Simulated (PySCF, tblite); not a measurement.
**C₃H₁₁GeN: geometry, infrared bands and NMR shifts**

Wanted: the infrared bands and NMR shifts of C₃H₁₁GeN (`CN(C)[CH2][GeH3]`), by calculation.

Programs: tblite 0.8.0 and PySCF 2.14.0, with density-fitted response routines of our own. Each step states its level of theory. These are calculated values for one molecule in the gas phase, unless marked as measured. Atoms are numbered from 0 throughout.

### 1 The starting structure

16 atoms, charge 0, multiplicity 1; geometry from: force field or distance geometry start.

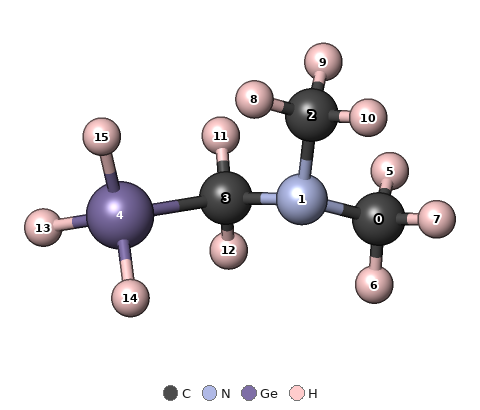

The starting geometry (carbon dark grey, nitrogen light blue, germanium purple, hydrogen pink), atoms numbered.

### 2 Optimising the geometry with GFN2-xTB

The job: settings as JSON, then the geometry in Å.

```
{"job": {"kind": "relax", "xc": "GFN2-xTB", "basis": "xTB"}, "charge": 0, "multiplicity": 1}
C     -1.452700     0.956000    -0.915900
N     -0.294400     0.591500    -0.115800
C     -0.660400     0.546100     1.320300
C      0.232300    -0.715000    -0.552200
Ge     2.102500    -0.924000    -0.013600
H     -2.268500     0.189800    -0.842800
H     -1.167300     1.078200    -1.984300
H     -1.859000     1.944200    -0.577600
H      0.212200     0.293100     1.948900
H     -1.480300    -0.195800     1.507300
H     -1.025800     1.549600     1.642200
H     -0.369200    -1.568500    -0.129700
H      0.211900    -0.801700    -1.642900
H      2.681800    -2.207200    -0.674200
H      2.904500     0.316000    -0.512400
H      2.224900    -1.043500     1.531200
```

Command:

```
$ OMP_NUM_THREADS=1 python probes_run.py task.json out
```

The driver reads the jobs from task.json and runs them one after another.

Log:

```text
step      E/eV     max force
  0    -458.51627    0.900
  1    -458.60303    0.669
  2    -458.66925    0.468
  3    -458.68615    0.323
  4    -458.70508    0.261
  5    -458.71112    0.230
  6    -458.71661    0.210
  7    -458.71945    0.182
  8    -458.72223    0.154
  9    -458.72371    0.084
 10    -458.72470    0.077
 11    -458.72555    0.081
 12    -458.72638    0.083
 13    -458.72696    0.054
 14    -458.72736    0.054
 15    -458.72771    0.061
 16    -458.72805    0.074
 17    -458.72830    0.054
 18    -458.72846    0.036
 19    -458.72860    0.032
 20    -458.72875    0.045
 21    -458.72890    0.046
 22    -458.72902    0.026
 23    -458.72912    0.023
 24    -458.72922    0.029
 25    -458.72935    0.044
 26    -458.72948    0.035
 27    -458.72957    0.024
 28    -458.72966    0.024
 29    -458.72976    0.046
 30    -458.72993    0.069
 31    -458.73019    0.075
 32    -458.73051    0.055
 33    -458.73081    0.042
 34    -458.73105    0.043
 35    -458.73126    0.044
 36    -458.73150    0.043
 37    -458.73181    0.049
 38    -458.73215    0.059
 39    -458.73247    0.045
 40    -458.73272    0.049
 41    -458.73295    0.044
 42    -458.73321    0.045
 43    -458.73351    0.046
 44    -458.73385    0.051
 45    -458.73420    0.050
 46    -458.73455    0.048
 47    -458.73494    0.051
 48    -458.73540    0.061
 49    -458.73588    0.055
 50    -458.73631    0.053
 51    -458.73671    0.064
 52    -458.73713    0.063
 53    -458.73752    0.087
 54    -458.73807    0.079
 55    -458.73869    0.058
 56    -458.73963    0.055
 57    -458.73997    0.055
 58    -458.74069    0.047
 59    -458.74106    0.041
 60    -458.74142    0.037
 61    -458.74171    0.049
 62    -458.74199    0.038
 63    -458.74221    0.036
 64    -458.74239    0.034
 65    -458.74259    0.037
 66    -458.74295    0.055
 67    -458.74327    0.051
 68    -458.74357    0.031
 69    -458.74373    0.025
 70    -458.74385    0.021
 71    -458.74395    0.025
 72    -458.74403    0.021
 73    -458.74409    0.014
 74    -458.74413    0.016
 75    -458.74417    0.015
 76    -458.74421    0.014
 77    -458.74425    0.013
 78    -458.74428    0.013
 79    -458.74431    0.013
 80    -458.74435    0.015
 81    -458.74441    0.020
 82    -458.74449    0.021
 83    -458.74455    0.016
 84    -458.74459    0.016
 85    -458.74462    0.014
 86    -458.74465    0.014
 87    -458.74470    0.015
 88    -458.74474    0.012
 89    -458.74477    0.010
 90    -458.74478    0.008
```

The steps of the relaxation: (not every step is listed)

| step | energy from step 0 (eV) | largest force (eV/Å) |
| --- | --- | --- |
| 0 | 0.0000 | 0.8998 |
| 1 | -0.0868 | 0.6692 |
| 2 | -0.1530 | 0.4676 |
| 3 | -0.1699 | 0.3226 |
| 4 | -0.1888 | 0.2608 |
| 5 | -0.1948 | 0.2300 |
| 6 | -0.2003 | 0.2102 |
| 7 | -0.2032 | 0.1817 |
| 8 | -0.2060 | 0.1542 |
| 15 | -0.2114 | 0.0610 |
| 22 | -0.2127 | 0.0264 |
| 29 | -0.2135 | 0.0465 |
| 36 | -0.2152 | 0.0427 |
| 43 | -0.2172 | 0.0457 |
| 50 | -0.2200 | 0.0529 |
| 57 | -0.2237 | 0.0546 |
| 64 | -0.2261 | 0.0340 |
| 71 | -0.2277 | 0.0252 |
| 78 | -0.2280 | 0.0135 |
| 85 | -0.2283 | 0.0145 |
| 86 | -0.2284 | 0.0141 |
| 87 | -0.2284 | 0.0150 |
| 88 | -0.2285 | 0.0122 |
| 89 | -0.2285 | 0.0104 |
| 90 | -0.2285 | 0.0079 |

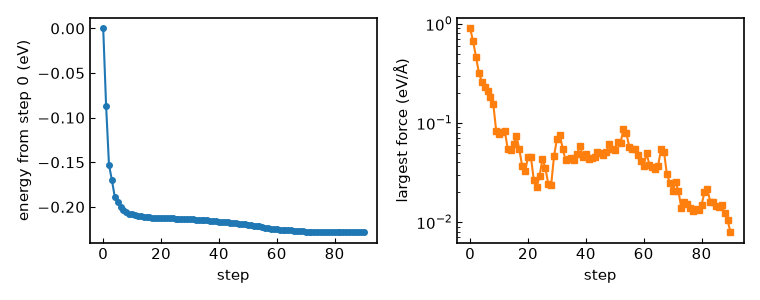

Energy and force, step by step.

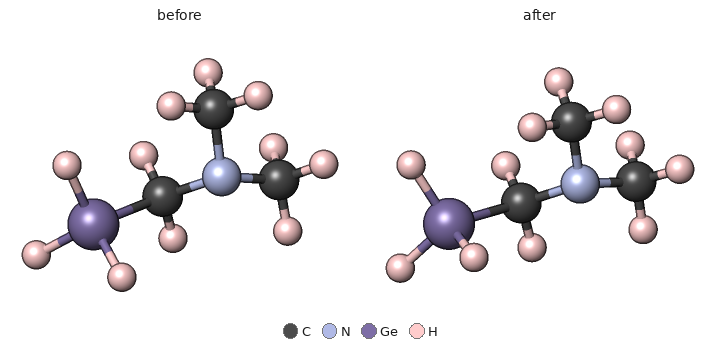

Before and after, at one scale.

Distances of close pairs at the start and the end, largest changes first:

| bond | before (Å) | after (Å) | change (Å) |
| --- | --- | --- | --- |
| Ge4–H14 | 1.559 | 1.490 | -0.068 |
| Ge4–H13 | 1.555 | 1.497 | -0.058 |
| Ge4–H15 | 1.554 | 1.498 | -0.056 |
| N1–C2 | 1.483 | 1.445 | -0.038 |
| C0–H7 | 1.121 | 1.089 | -0.031 |
| N1–C3 | 1.475 | 1.447 | -0.027 |
| C2–H10 | 1.115 | 1.089 | -0.026 |
| C0–H6 | 1.113 | 1.089 | -0.023 |

The final coordinates are the input of the step that follows.

### 3 Harmonic vibrations with GFN2-xTB

The job: settings as JSON, then the geometry in Å.

```
{"job": {"kind": "ir", "xc": "GFN2-xTB", "basis": "xTB"}, "charge": 0, "multiplicity": 1}
C     -1.554172     0.890547    -0.906949
N     -0.331820     0.585461    -0.191688
C     -0.536118     0.644595     1.237624
C      0.209873    -0.694868    -0.593941
Ge     2.047874    -0.962987     0.087464
H     -2.355478     0.160865    -0.707670
H     -1.352131     0.899860    -1.977319
H     -1.903031     1.879804    -0.612641
H      0.424568     0.514154     1.739740
H     -1.230029    -0.131656     1.598274
H     -0.936929     1.621813     1.503656
H     -0.443319    -1.534209    -0.294820
H      0.262379    -0.710353    -1.685879
H      2.774073    -1.964327    -0.756009
H      2.821414     0.310573     0.063454
H      2.095247    -1.500327     1.485292
```

Log:

```text
mode    cm-1     km/mol
  1      83.3      0.59
  2     122.1      0.25
  3     171.6      0.90
  4     228.4      0.36
  5     248.6      0.21
  6     324.2      3.65
  7     377.7      7.30
  8     419.0     11.01
  9     460.1     45.01
 10     506.5     64.48
 11     667.4     37.19
 12     771.8    407.25
 13     804.8    136.75
 14     863.9     67.45
 15     876.2     62.49
 16     889.3     74.62
 17    1038.7      4.94
 18    1058.5     12.79
 19    1078.6      4.43
 20    1119.0      5.83
 21    1167.1     10.68
 22    1241.6     28.38
 23    1263.9      3.40
 24    1297.2      9.44
 25    1410.4      1.40
 26    1423.1      1.31
 27    1457.7      1.97
 28    1477.4      4.76
 29    1485.2      3.43
 30    1493.2      0.88
 31    1496.7      9.67
 32    1979.0    160.64
 33    2053.6    492.47
 34    2096.8    441.47
 35    2772.4     76.00
 36    2837.1     26.17
 37    2847.8    173.63
 38    2941.3     43.73
 39    2972.4     45.71
 40    3008.2      7.75
 41    3013.4     51.46
 42    3014.8     61.42
```

The strongest bands and the atoms that carry them (share of the mass-weighted mode):

| cm⁻¹ | km/mol | atoms |
| --- | --- | --- |
| 772 | 407.2 | H15 31 %, H13 30 %, H14 29 % |
| 805 | 136.8 | H12 25 %, C3 25 %, H11 21 %, H14 14 % |
| 889 | 74.6 | H15 21 %, H13 18 %, C3 14 %, C2 12 % |
| 1979 | 160.6 | H15 49 %, H13 36 %, H14 15 % |
| 2054 | 492.5 | H13 53 %, H15 45 % |
| 2097 | 441.5 | H14 83 %, H13 10 % |
| 2772 | 76.0 | H11 92 % |
| 2848 | 173.6 | H5 66 %, H9 27 % |

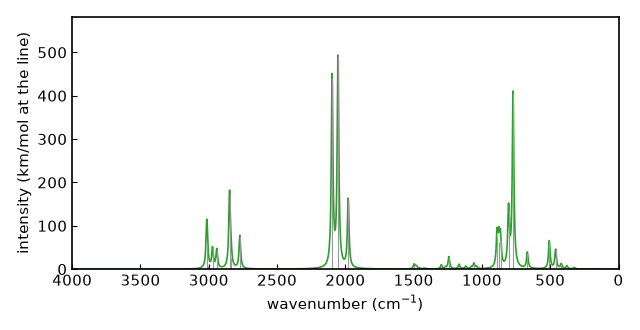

The infrared spectrum from these modes, unscaled. Lines are broadened to a width of 14 cm⁻¹ (Lorentzian).

### 4 Nuclear shieldings: PBE0/pcSseg-1

The job, as its differences from that of step 3:

```diff
@@ -1,2 +1,2 @@
-{"job": {"kind": "ir", "xc": "GFN2-xTB", "basis": "xTB"}, "charge": 0, "multiplicity": 1}
+{"job": {"kind": "nmr", "xc": "PBE0", "basis": "pcSseg-1"}, "charge": 0, "multiplicity": 1}
 C     -1.554172     0.890547    -0.906949
```

With the program's defaults for keys left out, this is: GIAO PBE0/pcSseg-1 NMR shielding, non-relativistic, gas phase.

Log:

```text
coarse grid: 55272 points
cycle   1  E = -2251.8837533830  dE = -3.622e-01  |g| = 8.656e-01  |ddm| = 3.427e+00
cycle   2  E = -2251.8666438312  dE =  1.711e-02  |g| = 8.568e-01  |ddm| = 9.303e-01
cycle   3  E = -2251.9390071465  dE = -7.236e-02  |g| = 1.042e-01  |ddm| = 5.909e-01
cycle   4  E = -2251.9406386234  dE = -1.631e-03  |g| = 4.478e-02  |ddm| = 1.137e-01
cycle   5  E = -2251.9410382970  dE = -3.997e-04  |g| = 5.941e-03  |ddm| = 3.994e-02
cycle   6  E = -2251.9410451198  dE = -6.823e-06  |g| = 1.272e-03  |ddm| = 7.068e-03
final grid: 116752 points
cycle   7  E = -2251.9411157057  dE =  2.367e-08  |g| = 1.443e-03  |ddm| = 3.076e-03
cycle   8  E = -2251.9411154182  dE =  2.875e-07  |g| = 1.851e-03  |ddm| = 2.833e-03
cycle   9  E = -2251.9411162044  dE = -7.862e-07  |g| = 1.248e-04  |ddm| = 1.489e-03
cycle  10  E = -2251.9411162074  dE = -3.041e-09  |g| = 1.589e-05  |ddm| = 1.122e-04
cycle  11  E = -2251.9411162075  dE = -5.502e-11  |g| = 4.765e-06  |ddm| = 1.945e-05
converged SCF energy = -2251.9411162075

GIAO shielding tensors (ppm)
atom      isotropic    diamagn.    paramagn.     s11        s22        s33       span
  0 C      134.954     246.905    -111.951    108.300    110.753    185.808     77.508
  1 N      228.079     321.732     -93.654    193.630    233.441    257.164     63.534
  2 C      138.349     249.121    -110.772    111.225    122.139    181.684     70.459
  3 C      139.715     251.018    -111.303    108.006    121.159    189.979     81.973
  4 Ge    1574.095    2755.053   -1180.958   1483.048   1541.677   1697.560    214.512
  5 H       29.940      30.147      -0.207     26.893     27.226     35.700      8.807
  6 H       29.273      30.431      -1.158     24.877     26.911     36.031     11.154
  7 H       29.228      30.128      -0.900     24.926     26.254     36.504     11.579
  8 H       29.139      31.885      -2.747     23.602     29.851     33.963     10.362
  9 H       30.156      31.255      -1.099     26.826     27.941     35.701      8.875
 10 H       29.335      31.052      -1.717     25.185     26.554     36.267     11.082
 11 H       29.799      31.868      -2.069     25.043     29.987     34.366      9.323
 12 H       29.236      32.304      -3.069     23.518     29.730     34.460     10.942
 13 H       28.265      28.720      -0.455     21.628     22.696     40.470     18.843
 14 H       28.265      29.308      -1.042     21.727     23.471     39.599     17.872
 15 H       28.052      29.245      -1.193     21.314     23.637     39.203     17.889
```

Run time: 65 s. Hardware: 1 thread of Intel Xeon at 2.50GHz, shared host; peak memory 0.81 GiB.

The references, computed at this level on geometries of the same kind, shield at (ppm): ¹H TMS 31.72, ¹³C TMS 186.9, ¹⁵N NH3 267.7, ⁷³Ge GeMe4 1331. Their shielding less the atom's gives the shift. The references are single molecules in the gas phase, so shifts against H2O, NH3, PH3, H3PO4 or CFCl3 are not on the usual liquid scales and can be off by tens of ppm. Atoms listed in one row are averaged.

| atoms | environment | σ (ppm) | δ (ppm) |
| --- | --- | --- | --- |
| C0, C2 | methyl carbon bonded to N | 136.7 | 50.3 |
| C3 | sp3 CH2 bonded to Ge and N | 139.7 | 47.2 |
| H13, H14, H15 | hydrogen on a germanium bonded to C | 28.19 | 3.52 |
| H5, H6, H7, H8, H9, H10 | hydrogen on a methyl carbon bonded to N | 29.51 | 2.21 |
| H11, H12 | hydrogen on an sp3 CH2 bonded to Ge and N | 29.52 | 2.20 |
| N1 | amine nitrogen | 228.1 | 39.7 |
| Ge4 | germanium bonded to C, 3 H | 1574 | -243 |

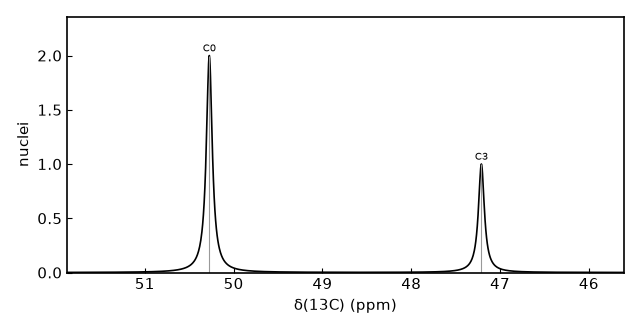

¹³C lines at the computed shifts, without couplings. Lines are broadened to a width of 0.08 ppm (Lorentzian).

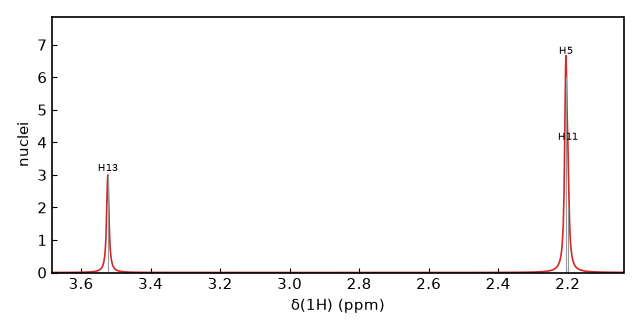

¹H lines at the computed shifts, without couplings. Lines are broadened to a width of 0.01 ppm (Lorentzian).

Charges from the same density, by scheme (e):

| atoms | Mulliken | IAO | Hirshfeld | ESP fit |
| --- | --- | --- | --- | --- |
| C0, C2 | -0.09 | -0.30 | -0.07 | -0.46 |
| N1 | -0.58 | -0.24 | -0.10 | -0.12 |
| C3 | -0.31 | -0.38 | -0.10 | -0.28 |
| Ge4 | 0.23 | 0.47 | 0.29 | 0.26 |

Hirshfeld charges:

C0 -0.07; N1 -0.10; C2 -0.07; C3 -0.10; Ge4 0.29; H5 0.02; H6 0.04; H7 0.04; H8 0.04; H9 0.03; H10 0.05; H11 0.02; H12 0.04; H13 -0.08; H14 -0.07; H15 -0.08

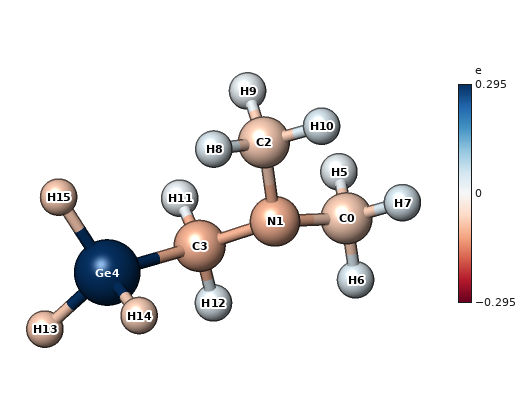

Hirshfeld charges, as colours on the atoms.

Mayer bond orders: C0–N1 0.98, N1–C2 0.97, N1–C3 0.95, C3–Ge4 0.91.

### 5 Outcome

| quantity | value |
| --- | --- |
| strongest single infrared mode (GFN2-xTB) | 2054 cm⁻¹, 492 km/mol |
| zero-point energy (GFN2-xTB) | 81.3 kcal/mol |
| ¹³C shifts against TMS (PBE0/pcSseg-1, means over atoms taken as alike) | 50.3, 47.2 ppm |
| ¹H shifts against TMS (PBE0/pcSseg-1, means over atoms taken as alike) | 3.52, 2.21, 2.20 ppm |
| ¹⁵N shifts against NH3 (PBE0/pcSseg-1) | 39.7 ppm |
| ⁷³Ge shifts against GeMe4 (PBE0/pcSseg-1) | -243 ppm |

**Reading.** The optimisation took 90 steps and gained 0.229 eV; among the close pairs (by a distance rule), Ge4–H14 changed most, from 1.559 to 1.490 Å. All 42 modes are real, so the xTB geometry is a minimum. The strongest single mode, at 2054 cm⁻¹, moves mainly H13 and H15. GFN2-xTB is a fitted tight-binding method: band positions and strengths are rough. Its intensities can rank the bands wrongly. At PBE0/pcSseg-1: The widest tensor belongs to Ge4: span 215 ppm, with a paramagnetic part of -1181 ppm. Spin-orbit coupling is left out, which matters for shieldings and couplings at and beside the heavy atoms.
